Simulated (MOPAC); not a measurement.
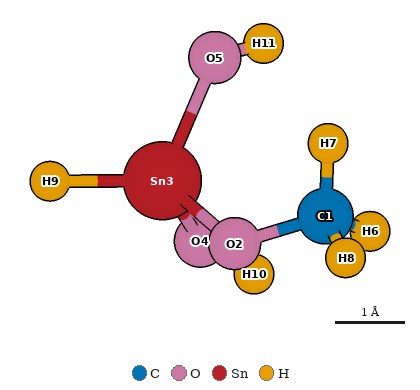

The input geometry (ball-and-stick view, seen at a tilt; atoms are numbered from 1 in the order of the input). Sticks mark near contacts. Bond lengths as drawn: C–H 1.10 Å, C–O 1.41 Å, H–O 0.93 Å, H–Sn 1.67 Å and O–Sn 1.96 to 2.00 Å.

## Frequency calculation, with input and output: CH6O3Sn (part 1 of 3)

The run: frequency calculation of CH6O3Sn. Method and program: PM6-DH+, closed shell, dispersion DH+ (MOPAC 23.2.5).

The geometry was optimised with PM6-DH+.

**The input (run.mop)**
```
FORCE THERMO PM6-DH+ AUX(PRECISION=9) THREADS=1
CH6O3Sn
C[O][SnH]([OH])[OH]
C      0.027984 1     1.615348 1    -0.672152 1
O      0.780759 1     0.442251 1    -0.908312 1
Sn     0.652324 1    -1.108760 1     0.344704 1
O     -0.946929 1    -2.082436 1    -0.248281 1
O      0.117627 1    -0.354422 1     2.077798 1
H     -1.043079 1     1.413717 1    -0.779041 1
H      0.254620 1     2.032887 1     0.316183 1
H      0.355851 1     2.314154 1    -1.456322 1
H      2.032173 1    -2.040556 1     0.416199 1
H     -1.617743 1    -1.708075 1    -0.765045 1
H     -0.765682 1    -0.226957 1     2.329281 1
```

Command:
```bash
mopac run.mop
```

**Output**
```
MOPAC v23.2.5
PM6-DH+ CALCULATION RESULTS

 *  PM6-DH+    - CORRECT DISPERSION AND HYDROGEN BOND TERMS USING PM6-DH+
 *  FORCE      - FORCE CALCULATION SPECIFIED
 *  THREADS=1  - MULTI-THREADING NOT USED
 *  AUX        - OUTPUT AUXILIARY INFORMATION
 *  THERMO     - THERMODYNAMIC QUANTITIES TO BE CALCULATED
FORCE THERMO PM6-DH+ AUX(PRECISION=9) THREADS=1
 CH6O3Sn
 C[O][SnH]([OH])[OH]
   ATOM   CHEMICAL          X               Y               Z
  NUMBER   SYMBOL      (ANGSTROMS)     (ANGSTROMS)     (ANGSTROMS)

     1       C          0.02798400  *   1.61534800  *  -0.67215200  *
     2       O          0.78075900  *   0.44225100  *  -0.90831200  *
     3      Sn          0.65232400  *  -1.10876000  *   0.34470400  *
     4       O         -0.94692900  *  -2.08243600  *  -0.24828100  *
     5       O          0.11762700  *  -0.35442200  *   2.07779800  *
     6       H         -1.04307900  *   1.41371700  *  -0.77904100  *
     7       H          0.25462000  *   2.03288700  *   0.31618300  *
     8       H          0.35585100  *   2.31415400  *  -1.45632200  *
     9       H          2.03217300  *  -2.04055600  *   0.41619900  *
    10       H         -1.61774300  *  -1.70807500  *  -0.76504500  *
    11       H         -0.76568200  *  -0.22695700  *   2.32928100  *

          CARTESIAN COORDINATES

    NO.       ATOM           X           Y           Z

     1         C          0.0280      1.6153     -0.6722
     2         O          0.7808      0.4423     -0.9083
     3        Sn          0.6523     -1.1088      0.3447
     4         O         -0.9469     -2.0824     -0.2483
     5         O          0.1176     -0.3544      2.0778
     6         H         -1.0431      1.4137     -0.7790
     7         H          0.2546      2.0329      0.3162
     8         H          0.3559      2.3142     -1.4563
     9         H          2.0322     -2.0406      0.4162
    10         H         -1.6177     -1.7081     -0.7650
    11         H         -0.7657     -0.2270      2.3293

 "Third-Generation Hydrogen-Bonding Corrections for Semiempirical QM Methods and Force Fields"

           Empirical Formula: C H6 O3 Sn  =    11 atoms

      MOLECULAR POINT GROUP   :   C1

      RHF CALCULATION, NO. OF DOUBLY OCCUPIED LEVELS = 16

          *********************************************
          *                                           *
          *                 WARNING                   *
          *                                           *
          *********************************************

          Dispersion parameters missing for Tin

          *********************************************
          *                                           *
          *              END OF WARNING               *
          *                                           *
          *********************************************

          HEAT OF FORMATION =    -127.814926 KCALS/MOLE

          CARTESIAN COORDINATE DERIVATIVES

   NUMBER  ATOM         X            Y            Z

     1       C     -0.001448    -0.004250    -0.002167
     2       O     -0.025703     0.023537     0.021891
     3      Sn      0.007807    -0.023805    -0.002341
     4       O     -0.002770    -0.009554    -0.008340
     5       O     -0.011013     0.002792    -0.001654
     6       H     -0.001961    -0.004506    -0.015943
     7       H     -0.004688     0.013036     0.000547
     8       H      0.010748    -0.017005    -0.007487
     9       H      0.003776     0.007922     0.011958
    10       H      0.022206     0.018311    -0.001548
    11       H      0.003048    -0.006465     0.005093

 DIPOLE           X         Y         Z       TOTAL
 POINT-CHG.     0.602    -0.446    -0.762     1.069
 HYBRID        -1.048     0.214     0.830     1.354
 SUM           -0.446    -0.232     0.068     0.508

          GRADIENT NORM =   0.06864

          MOLECULAR WEIGHT =  184.75

          ROTATIONAL CONSTANTS IN CM(-1)

          A =    0.12479593   B =    0.07399055   C =    0.06427352

           PRINCIPAL MOMENTS OF INERTIA IN UNITS OF 10**(-40)*GRAM-CM**2

          A =      224.3082   B =      378.3288   C =      435.5255

          ORIENTATION OF MOLECULE IN FORCE CALCULATION

    NO.       ATOM         X         Y         Z

     1          C      -2.0289   -1.6054   -0.1009
     2          O      -0.6152   -1.6054   -0.1009
     3         Sn       0.3941    0.1190   -0.1009
     4          O       0.4495    0.6506    1.7890
     5          O      -0.8061    1.4422   -0.9178
     6          H      -2.4141   -1.1965    0.8392
     7          H      -2.4198   -1.0508   -0.9624
     8          H      -2.3032   -2.6676   -0.1855
     9          H       1.8901    0.0306   -0.8300
    10          H      -0.1320    0.3287    2.4335
    11          H      -1.4242    1.9378   -0.4362

    FIRST DERIVATIVES WILL BE USED IN THE CALCULATION OF SECOND DERIVATIVES

          ESTIMATED TIME TO COMPLETE CALCULATION =        0.26 SECONDS

    FOR POINT-GROUP C1   THERE ARE   1 UNIQUE SYMMETRY FUNCTIONS.

 STEP:   1 TIME =     0.00 SECS, INTEGRAL =      0.00 TIME LEFT: 172800.00
 STEP:   2 TIME =     0.00 SECS, INTEGRAL =      0.01 TIME LEFT: 172799.99
 STEP:   3 TIME =     0.00 SECS, INTEGRAL =      0.01 TIME LEFT: 172799.99
 STEP:   4 TIME =     0.00 SECS, INTEGRAL =      0.02 TIME LEFT: 172799.98
 STEP:   5 TIME =     0.00 SECS, INTEGRAL =      0.02 TIME LEFT: 172799.98
 STEP:   6 TIME =     0.00 SECS, INTEGRAL =      0.02 TIME LEFT: 172799.98
 STEP:   7 TIME =     0.00 SECS, INTEGRAL =      0.03 TIME LEFT: 172799.97
 STEP:   8 TIME =     0.00 SECS, INTEGRAL =      0.03 TIME LEFT: 172799.97
 STEP:   9 TIME =     0.00 SECS, INTEGRAL =      0.04 TIME LEFT: 172799.96
 STEP:  10 TIME =     0.00 SECS, INTEGRAL =      0.04 TIME LEFT: 172799.96
 STEP:  11 TIME =     0.00 SECS, INTEGRAL =      0.04 TIME LEFT: 172799.96
 STEP:  12 TIME =     0.00 SECS, INTEGRAL =      0.05 TIME LEFT: 172799.95
 STEP:  13 TIME =     0.00 SECS, INTEGRAL =      0.05 TIME LEFT: 172799.95
 STEP:  14 TIME =     0.00 SECS, INTEGRAL =      0.05 TIME LEFT: 172799.95
 STEP:  15 TIME =     0.00 SECS, INTEGRAL =      0.05 TIME LEFT: 172799.95
 STEP:  16 TIME =     0.00 SECS, INTEGRAL =      0.06 TIME LEFT: 172799.94
 STEP:  17 TIME =     0.00 SECS, INTEGRAL =      0.06 TIME LEFT: 172799.94
 STEP:  18 TIME =     0.00 SECS, INTEGRAL =      0.07 TIME LEFT: 172799.93
 STEP:  19 TIME =     0.00 SECS, INTEGRAL =      0.07 TIME LEFT: 172799.93
 STEP:  20 TIME =     0.00 SECS, INTEGRAL =      0.07 TIME LEFT: 172799.93
 STEP:  21 TIME =     0.00 SECS, INTEGRAL =      0.08 TIME LEFT: 172799.92
 STEP:  22 TIME =     0.00 SECS, INTEGRAL =      0.08 TIME LEFT: 172799.92
 STEP:  23 TIME =     0.00 SECS, INTEGRAL =      0.09 TIME LEFT: 172799.91
 STEP:  24 TIME =     0.00 SECS, INTEGRAL =      0.09 TIME LEFT: 172799.91
 STEP:  25 TIME =     0.00 SECS, INTEGRAL =      0.09 TIME LEFT: 172799.91
 STEP:  26 TIME =     0.00 SECS, INTEGRAL =      0.09 TIME LEFT: 172799.91
 STEP:  27 TIME =     0.00 SECS, INTEGRAL =      0.10 TIME LEFT: 172799.90
 STEP:  28 TIME =     0.00 SECS, INTEGRAL =      0.10 TIME LEFT: 172799.90
 STEP:  29 TIME =     0.00 SECS, INTEGRAL =      0.11 TIME LEFT: 172799.89
 STEP:  30 TIME =     0.00 SECS, INTEGRAL =      0.11 TIME LEFT: 172799.89
 STEP:  31 TIME =     0.01 SECS, INTEGRAL =      0.12 TIME LEFT: 172799.88
 STEP:  32 TIME =     0.00 SECS, INTEGRAL =      0.12 TIME LEFT: 172799.88
 STEP:  33 TIME =     0.00 SECS, INTEGRAL =      0.12 TIME LEFT: 172799.88

(To convert to Hartree/Bohr^2, multiply by (10^(-21) x N x a0^2)/(4.184 x 627.51) =  0.0642)

           FORCE MATRIX IN MILLIDYNES/ANGSTROM

                  C  1       O  2      Sn  3       O  4       O  5       H  6
 ------------------------------------------------------------------------------
     C    1  11.099024
     O    2   4.411168   6.871494
    Sn    3   0.529275   1.345539   7.020247
     O    4   0.059276   0.201981   1.241872   3.883627
     O    5   0.065935   0.209840   1.242501   0.220650   3.890696
     H    6   3.388601   0.764010   0.066730   0.013941   0.012626   4.170501
     H    7   3.391706   0.753401   0.081473   0.008208   0.027597   0.439370
     H    8   3.398030   0.818924   0.059694   0.013072   0.012226   0.436906
     H    9   0.043309   0.122020   3.843014   0.123653   0.126374   0.003013
     H   10   0.020809   0.059770   0.603696   2.943990   0.051526   0.007263
     H   11   0.022181   0.052191   0.611569   0.068958   2.951605   0.006254

                  H  7       H  8       H  9       H 10       H 11
 ------------------------------------------------------------------
     H    7   4.156940
     H    8   0.431870   4.197130
     H    9   0.005683   0.012871   3.917473
     H   10   0.003078   0.004503   0.037782   3.312914
     H   11   0.008610   0.003380   0.038864   0.023171   3.322755

          HEAT OF FORMATION =    -127.814926 KCALS/MOLE

          ZERO POINT ENERGY      39.836 KCAL/MOL

           NORMAL COORDINATE ANALYSIS (Total motion = 1 Angstrom)

   Root No.       1         2         3         4         5         6         7         8

                 1 A       2 A       3 A       4 A       5 A       6 A       7 A       8 A

                  46.9     101.3     122.6     142.9     160.9     211.7     243.1     277.8

           1    0.0078    0.0052    0.0070   -0.0003    0.0093   -0.0124    0.0182    0.0587
           2   -0.0077   -0.0226   -0.0651    0.0383    0.0213   -0.0255    0.0136    0.0744
           3    0.1040    0.0125   -0.0115    0.0058   -0.0031   -0.0021    0.0036   -0.0006
           4    0.0074    0.0039    0.0057    0.0017    0.0115   -0.0160    0.0195    0.0632
           5    0.0007   -0.0010   -0.0128   -0.0036   -0.0066    0.0096    0.0015   -0.0632
           6   -0.0643    0.0248   -0.0130   -0.0410    0.0811    0.0437    0.0227    0.0056
           7    0.0027   -0.0038   -0.0113    0.0116    0.0073    0.0068   -0.0037   -0.0201
           8    0.0016    0.0042   -0.0096   -0.0092   -0.0035    0.0015    0.0036   -0.0070
           9   -0.0040   -0.0055    0.0009   -0.0018   -0.0149   -0.0074   -0.0001    0.0018
          10   -0.0705   -0.0136    0.0147   -0.0395   -0.0712   -0.0107    0.0177    0.0110
          11   -0.0276   -0.0341    0.0650    0.0394   -0.0003   -0.0260   -0.0640   -0.0005
          12    0.0074    0.0078   -0.0223   -0.0149   -0.0050   -0.0113    0.0113   -0.0157
          13    0.0389    0.0309    0.0455   -0.0437   -0.0126    0.0165   -0.0280    0.0301
          14    0.0239    0.0329    0.0662   -0.0154    0.0179    0.0291   -0.0116    0.0369
          15   -0.0179   -0.0026    0.0343    0.0560    0.0357    0.0334   -0.0331    0.0008
          16    0.1160   -0.0239   -0.0057    0.0302   -0.0247   -0.0495    0.0102    0.0955
          17   -0.0860    0.1845   -0.1034    0.1854   -0.0621   -0.0722    0.0253    0.1044
          18    0.1823   -0.0901   -0.0000   -0.0464    0.0201    0.0033   -0.0049    0.0021
          19   -0.0967    0.0168   -0.0155    0.0008    0.0597   -0.0060    0.0351    0.1154
          20    0.0571   -0.2226   -0.0568   -0.0708    0.1154   -0.0085    0.0130    0.1166
          21    0.1932   -0.1217    0.0043   -0.0659    0.0351    0.0071   -0.0052   -0.0003
          22    0.0040    0.0228    0.0475   -0.0343   -0.0085    0.0185    0.0099   -0.0590
          23   -0.0027   -0.0460   -0.0736    0.0350    0.0359   -0.0309    0.0159    0.1066
          24    0.0515    0.2473   -0.0390    0.1646   -0.1217   -0.0475    0.0091   -0.0089
          25    0.0260   -0.0059   -0.0155    0.0195   -0.0007    0.0014    0.0023   -0.0213
          26    0.0066   -0.0026   -0.0679    0.0100   -0.0012   -0.0101    0.0203    0.0606
          27    0.0436   -0.0092   -0.0017    0.0129   -0.0317   -0.0142    0.0099   -0.0103
          28   -0.0930    0.0290    0.0015   -0.1089    0.0396   -0.2442   -0.2352    0.0013
          29   -0.0353   -0.1141    0.1350    0.1288   -0.2069    0.2594    0.2305    0.0747
          30   -0.0186    0.0080   -0.0023   -0.0352   -0.0020   -0.0838   -0.0703    0.0058
          31    0.0208    0.0044    0.1828    0.0236    0.1092   -0.2070    0.2549   -0.1150
          32    0.0141    0.0092    0.1932    0.0169    0.1031   -0.2064    0.2862   -0.0989
          33   -0.0315   -0.0112    0.0834    0.1113    0.1169   -0.0202    0.0217   -0.0508

   Root No.       9        10        11        12        13        14        15        16

                 9 A      10 A      11 A      12 A      13 A      14 A      15 A      16 A

                 370.4     384.0     407.6     523.6     530.0     805.1     819.5    1091.4

           1    0.0126    0.0362    0.0732   -0.0053   -0.0191   -0.0012    0.0018    0.0007
           2    0.0124    0.0149    0.0304   -0.0013   -0.0066   -0.0003    0.0023   -0.0040
           3   -0.0026   -0.0003   -0.0012    0.0014    0.0011   -0.0007    0.0006   -0.0749
           4    0.0128    0.0328    0.0577   -0.0024   -0.0115   -0.0008   -0.0001   -0.0006
           5   -0.0012    0.0957    0.1994   -0.0078    0.0108    0.0001    0.0015    0.0021
           6    0.0011   -0.0014    0.0043    0.0125    0.0057    0.0016   -0.0029    0.0300
           7   -0.0192    0.0018   -0.0227   -0.0041    0.0017    0.0006   -0.0066    0.0000
           8    0.0068   -0.0345   -0.0171    0.0019   -0.0091    0.0024    0.0042   -0.0000
           9   -0.0382   -0.0080    0.0042   -0.0097   -0.0006   -0.0059    0.0037    0.0003
          10    0.0252    0.0186   -0.0152    0.0119   -0.0001   -0.0324    0.0180    0.0000
          11    0.0636    0.0436   -0.0270   -0.0070    0.0105   -0.0207    0.0059    0.0000
          12    0.2077    0.1293   -0.0815   -0.0004    0.0018    0.0299   -0.0138   -0.0001
          13    0.1049   -0.0873    0.0481   -0.0002    0.0126    0.0119    0.0321   -0.0001
          14   -0.1214    0.1181   -0.0636   -0.0021    0.0046   -0.0108   -0.0222   -0.0000
          15    0.0902   -0.0799    0.0487    0.0087    0.0031   -0.0153   -0.0295   -0.0001
          16    0.0161    0.0155    0.0230   -0.0076   -0.0283   -0.0016   -0.0013    0.3676
          17    0.0109   -0.0078   -0.0135   -0.0039   -0.0162   -0.0010   -0.0049    0.0070
          18    0.0000    0.0014   -0.0012    0.0018    0.0007   -0.0004    0.0018    0.1059
          19    0.0171    0.0053    0.0124   -0.0004   -0.0274    0.0009   -0.0052   -0.3174
          20    0.0182   -0.0106   -0.0150    0.0013   -0.0154   -0.0006   -0.0059    0.0167
          21   -0.0003   -0.0038   -0.0045    0.0019    0.0004   -0.0016   -0.0019    0.1155
          22    0.0006    0.1132    0.2206   -0.0069    0.0174   -0.0008    0.0073   -0.0513
          23    0.0157   -0.0065   -0.0088   -0.0007   -0.0169   -0.0002   -0.0005   -0.0043
          24   -0.0064    0.0015   -0.0021   -0.0022    0.0001   -0.0007    0.0017    0.1609
          25   -0.0188    0.0255   -0.0121    0.3125    0.0182   -0.0543   -0.0140   -0.0013
          26   -0.0353   -0.0243   -0.0399    0.0467    0.7095   -0.0037    0.0794    0.0006
          27   -0.0328    0.0367    0.0333    0.6343   -0.0535   -0.1145   -0.0299   -0.0022
          28   -0.2424   -0.0950    0.0982    0.0886    0.0196    0.2722   -0.1447   -0.0009
          29   -0.0317   -0.0524    0.0257    0.0526    0.0238    0.3243   -0.1204   -0.0001
          30   -0.0293    0.0110    0.0171    0.0711    0.0207    0.3466   -0.1634   -0.0007
          31    0.0715   -0.1396    0.0136    0.0128    0.0158    0.0592    0.1251    0.0002
          32    0.0129   -0.0980   -0.0210   -0.0366    0.0542   -0.0959   -0.2361   -0.0004
          33   -0.1468    0.1325   -0.0759    0.0855   -0.0729    0.2126    0.4881    0.0007

   Root No.      17        18        19        20        21        22        23        24

                17 A      18 A      19 A      20 A      21 A      22 A      23 A      24 A

                1105.3    1156.1    1254.2    1257.6    1350.4    2410.4    2421.6    2576.8
```

The MOPAC run behind this (11 atoms in its input) took 0.16 s (wall time) on one thread of Intel Xeon Platinum 8375C (Ice Lake). The host was shared with other jobs.
